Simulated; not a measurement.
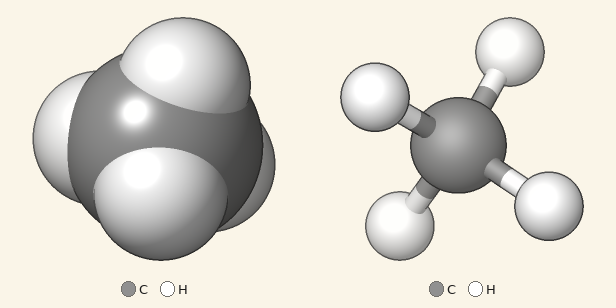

Two views of one molecule.

The computed structure is the end point of a PBE0-D4/def2-TZVP optimisation.

> Give the formula.

CH4, 5 atoms: 1 carbon and 4 hydrogen.

> How many sets of symmetry-equivalent atoms are there?

2: 1 C, 4 H.

Run time: the PBE0-D4/def2-TZVP relaxation behind this (5 atoms in its input) needed 0.45 s on 8 threads of Arm Neoverse V2. The host was shared with other jobs. The program was a development build.
